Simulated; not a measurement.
# I(V) of Cu(111) / 2 layers graphene / Ni(111), part 3 of 3

Wanted: I(V), the biased transmission and the potential profile of Cu(111) / 2 layers graphene / Ni(111).

unnamed code; plane-wave DFT, PBE+D3(BJ), PAW files, collinear spin; relaxation of a short slab with its lowest layers held (the session's first sound run).

So far. Step 2 (Relaxing the junction's middle): The largest force component on a free atom ends at 0.017 eV/Å, under the tolerance of 0.03, after 8 steps.

**3. Under bias (continued)**

Level of this step: plane-wave DFT, PBE, PAW files, collinear spin; density and current solved under bias between two reservoirs (Landauer), middle relaxed in a short slab, bulk layers laid on.

Hartree potential energy less that at 0 V, planar mean against z:

```
z (Å)  0.5 V (eV)  -0.5 V (eV)  1 V (eV)  -1 V (eV)
    0     -0.0083       0.0044   -0.0188     0.0077
   10       0.241       -0.243     0.484     -0.489
   20       0.237       -0.233     0.477     -0.466
   30       0.240       -0.233     0.485     -0.462
   40      -0.230        0.229    -0.459      0.454
   50      -0.258        0.255    -0.514      0.508
   60      -0.259        0.256    -0.515      0.509
   70      -0.125        0.123    -0.254      0.246
```

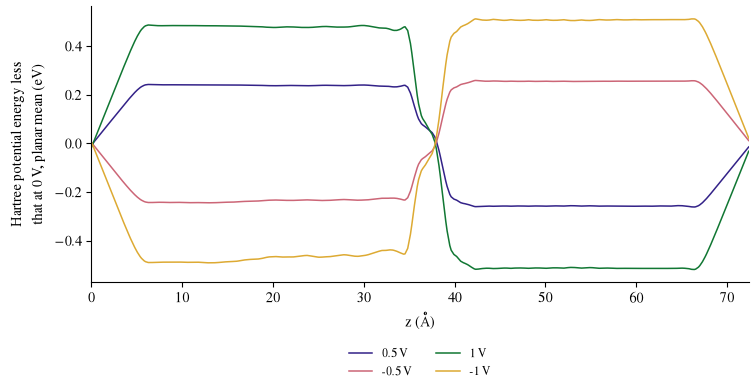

Hartree potential energy less that at 0 V, planar mean, plotted against z.

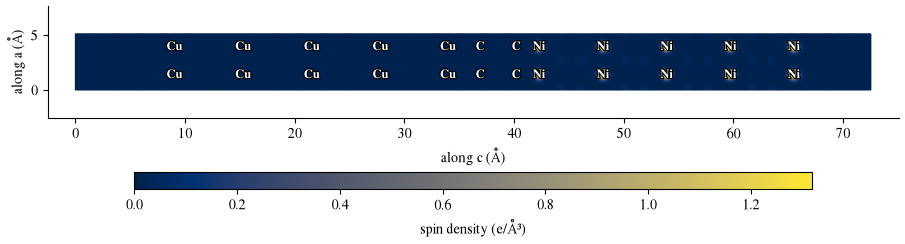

Spin density in the ca plane at fractional y = 1.000, with atoms of Cu and C and Ni within 0.2 Å of it. The map starts off the cell's origin, so that atoms lie inside it.

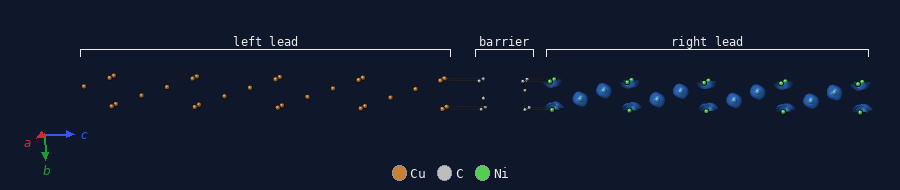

Surface of spin density = 0.2 e/Å³, which holds about 70 % of the integral of its size.

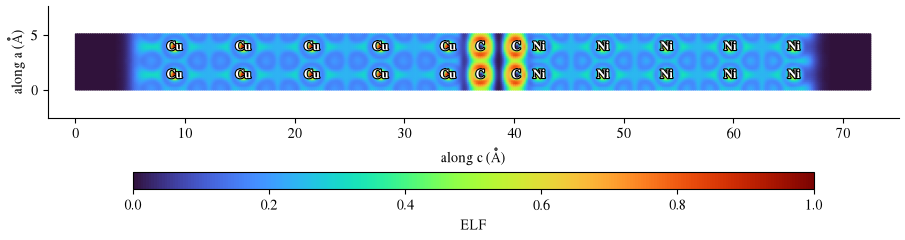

ELF in the ca plane at fractional y = 1.000, with atoms of Cu and C and Ni within 0.2 Å of it. It is the smooth field of the valence electrons, not physical close to the nuclei. The map starts off the cell's origin, so that atoms lie inside it.

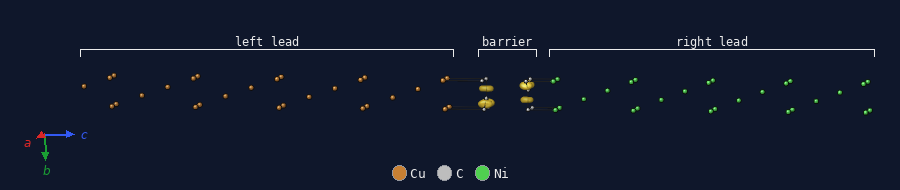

Surface of ELF = 0.85.

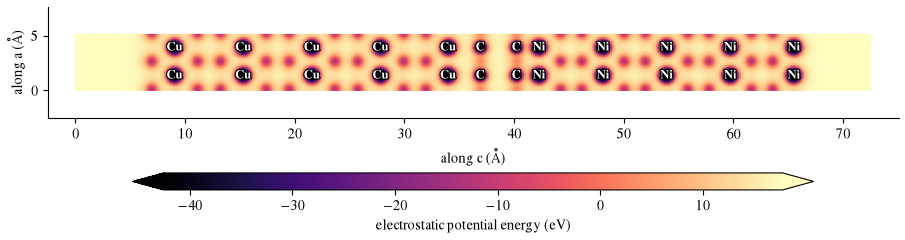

Electrostatic potential energy in the ca plane at fractional y = 1.000, with atoms of Cu and C and Ni within 0.2 Å of it. With pseudopotentials it is smooth inside the atoms' cores, unlike the true potential. The map starts off the cell's origin, so that atoms lie inside it.

The biased cycles converged, and the potential of a lead differs from one period to the next by at most 62 meV, more than the few hundredths of an eV wanted.

By hand: at 1 V the transmission averages 0.00847 per spin between −V/2 and V/2, so I ≈ G0 T V = 7.748×10⁻⁵ S × 0.00847 × 1 V = 6.6e-7 A, against 6.6e-7 A from the program's sum.

**4. Differences of the sweep**

This step: plane-wave DFT, PBE, PAW files, collinear spin; density and current solved under bias between two reservoirs (Landauer), differences of the sweep.

The dI/dV by differences by bias:

```
bias (V)  dI/dV by differences (G0 a cell)
  -0.750                            0.0141
  -0.250                            0.0106
   0.250                           0.00965
   0.750                           0.00737
```

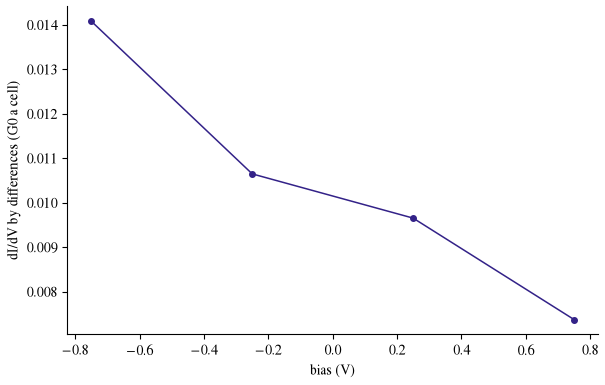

dI/dV by differences against bias.

Rectification, by row:

```
|V| (V)  I(+V) / |I(-V)|
    0.5           0.9065
      1           0.6884
```

**5. Outcome**

| Item | Value |
| --- | --- |
| conductance at 0 V | 1.4e13 S/m² |
| current density at -1 V | -1.69e13 A/m² |
| current density at -0.5 V | -7.29e12 A/m² |
| current density at 0.5 V | 6.61e12 A/m² |
| current density at 1 V | 1.17e13 A/m² |
| voltage drop at 1 V | 0.991 V |

What this shows: The junction passes 1.2e13 A/m² at 1 V and has a conductance of 1.4e13 S/m² at 0 V. With 0.010 G0 per surface cell the junction is in the tunnelling regime. 99.1 % of the bias falls between the cuts in the two leads at 1 V, the rest at the reservoirs. From 0.5 to 1 V in size, I/V changes by a factor of 0.88 on the positive branch (near linear) and 1.2 on the negative one (superlinear). At ±1 V the current is 1.5 times larger when the upper lead has the higher Fermi level, and the half mesh gives the same sense (1.3). The leads' potential fails to repeat by up to 62 meV, more than the few hundredths of an eV wanted. On every other k-point the current differs by up to 7.8 % (at -0.5 V), a sign, though no proof, that the mesh serves. Near the Fermi level graphene has states only about the K points; elsewhere in the zone it is a barrier, so the current depends on which wavevectors the leads offer. One magnetic start was tried, and the two spins conduct in parallel without mixing. The graphene is strained by 3.9 % in plane. Ni(111) is stretched by 2.6 % in plane to fit Cu(111), at its own atomic volume.

Measured cost of this study's runs, whether or not they are used above (cutoff 420 eV), all on 4 threads of Arm Neoverse V2, shared host:

| run | level | formula | atoms | k-mesh | wall time |
| --- | --- | --- | --- | --- | --- |
| relaxation of atoms | PBE+D3(BJ), spin-polarised | CuNiC | 12 | 11×11×1 | 3.1 min |
| SCF and current under bias | PBE, spin-polarised | Cu14Ni13C4 | 31 | 9×9×1 | 64 min |

[Logs are printed without paths, hosts, clocks, repeated set-up lines and the standing remarks that a program may print on its own settings, such as how far it seeks lower states.]

[Hosts, paths, dates, database ids (printed as entryN), source tags and the programs' standing remarks are cut or masked in the printed files.]
